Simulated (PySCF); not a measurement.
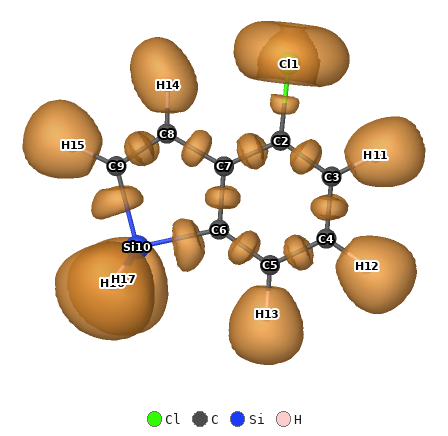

The picture shows: C₈H₇ClSi (SMILES Clc1cccc2c1C=C[SiH2]2). Isosurface of the electron localisation function at 0.8 (orange), seen across its widest extent. Only the valence region is drawn (cores and ρ < 0.01 e/Å³ removed).

Geometry: PBE0-D3(BJ)/def2-SVP.

Theory: PBE0/pcSseg-1, SCF density, gas phase, non-relativistic (PySCF).

Input

```
{"job": {"kind": "nmr", "xc": "PBE0", "basis": "pcSseg-1"}, "charge": 0, "multiplicity": 1}
Cl    -0.061716     6.460190     0.456718
C      0.246444     4.759533     0.622110
C      1.570538     4.315471     0.624370
C      1.846315     2.958154     0.755304
C      0.803823     2.034280     0.884370
C     -0.514154     2.474310     0.882237
C     -0.810293     3.853181     0.749725
C     -2.244106     4.192990     0.760702
C     -3.125224     3.178662     0.892810
Si    -2.165363     1.579282     1.031212
H      2.375702     5.044961     0.522434
H      2.884935     2.619804     0.755931
H      1.035541     0.971045     0.986456
H     -2.536349     5.242848     0.662079
H     -4.202572     3.355571     0.909186
H     -2.338919     0.864547     2.332787
H     -2.419427     0.603569    -0.072471
```

Launched as:

```sh
OMP_NUM_THREADS=1 python probes_run.py task.json out
```

Q: Where are the electrons localised?

A: At this value the surface marks out eight regions between bonded C–C atoms (shared pairs), one region between bonded C–Cl atoms (shared pairs), two regions between bonded C–Si atoms (shared pairs), seven regions around hydrogen nuclei and one ring or bowl of non-bonding electrons around Cl.

Values along some short contacts:
C–C (1.35 Å): the ELF peaks at about 0.90 between the atoms: a covalent bond. C–Cl (1.74 Å): the ELF peaks at about 0.90 between the atoms: a covalent bond.

The PBE0/pcSseg-1 NMR shielding run behind this (17 atoms in its input) took 2.8 min of wall time on one thread of Intel Xeon at 2.5 GHz, with a peak memory of 1 GiB. The host was shared with other jobs, which can slow a run.
